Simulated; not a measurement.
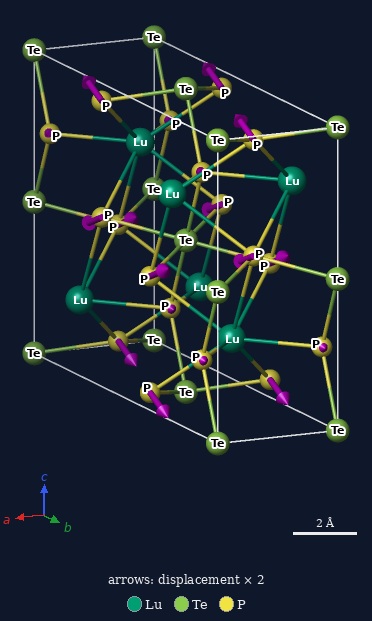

A relaxation of solid LuTeP3 (built on the NaFeF3-63 type type). The starting structure is drawn; purple arrows show the displacements (the part carried along by the change of the cell is left out), 2 times their true length.

Style: ball-and-stick. Shown: the conventional cell (2 times the calculation's cell), from a free direction. Lengths and directions refer to the drawn axes.

Level of theory: DFT, PBEsol, plane waves, PAW.

Input file:
```yaml
crystal:
  lattice:
    - [2.10336546, -6.85971275, 0.0]
    - [2.10336546, 6.85971275, 0.0]
    - [0.0, 0.0, 9.89454575]
  atoms:
    - { symbol: Lu, position: [0.24833173, 0.75166827, 0.75] }
    - { symbol: Lu, position: [0.75166827, 0.24833173, 0.25] }
    - { symbol: Te, position: [0.0, 0.0, 0.0] }
    - { symbol: Te, position: [0.0, 0.0, 0.5] }
    - { symbol: P, position: [0.91420705, 0.08579295, 0.75] }
    - { symbol: P, position: [0.08579295, 0.91420705, 0.25] }
    - { symbol: P, position: [0.36843838, 0.63156162, 0.05809459] }
    - { symbol: P, position: [0.63156162, 0.36843838, 0.94190541] }
    - { symbol: P, position: [0.36843838, 0.63156162, 0.44190541] }
    - { symbol: P, position: [0.63156162, 0.36843838, 0.55809459] }
kpoints:
  mp_grid: { grid: [6, 6, 2] }
hamiltonian:
  xc: pbesol
scf:
  occupations: { method: fermi_dirac, width: 0.03 }
relax:
  f_tol: 0.01
  cell: {}
  max_steps: 120
output:
  write_density: true
  write_potential: true
  elf: true
  volumetric_format: npy
```

Command:
```bash
dft run input.yaml --threads 4 --pin off --max-ram 4608MiB --backend cpu --events-out ev --progress --plain --runs-dir out
```

Q: Atoms of which element are displaced furthest, and by how much?

A: Phosphorus: up to 0.73 Å, against 0.04 Å for lutetium.

Q: What happened in the run?

A: The largest moves relative to the cell, 0.73 Å, are those of P7, P8, P9 and P10. P7 goes along [0 2 −1]. By element the largest moves are P 0.73 Å, Lu 0.04 Å. Te stays in place. The drawn cell changes as follows: a 4.207 → 3.462 Å (−17.7 %), b 13.719 → 12.221 Å (−10.9 %), c 9.895 → 9.702 Å (−1.9 %); the volume changes by −28.1 %. Near-neighbour distances that change, for instance: P7–P8 4.038 → 2.383 Å, Te3–Te3 4.207 → 3.462 Å, Lu1–Lu1 4.207 → 3.462 Å, Lu1–P7 3.465 → 2.817 Å. Bond angles that change, for instance: Lu1–P8–Te3 155.8° → 131.2°, Lu1–P8–Lu2 106.2° → 130.3°, P7–Te3–P8 84.0° → 106.3°. The space group stays Cmcm (No. 63). Over 11 accepted moves (13 points after the start) the energy falls by 673 meV per atom. The largest force component goes from 1.2 to 0.0025 eV/Å. Pressure: −12.18 GPa at the start and 0.00 GPa at the end. At 2 points the geometry stayed and the basis and grid were re-selected for the new cell (energy shift of 0.7 meV per atom at most each time). Cost: 2.4 min on 4 threads of Intel(R) Xeon(R) Platinum 8259CL CPU @ 2.50GHz (Skylake/Cascade Lake) (shared host), peak memory 1.1 GiB.
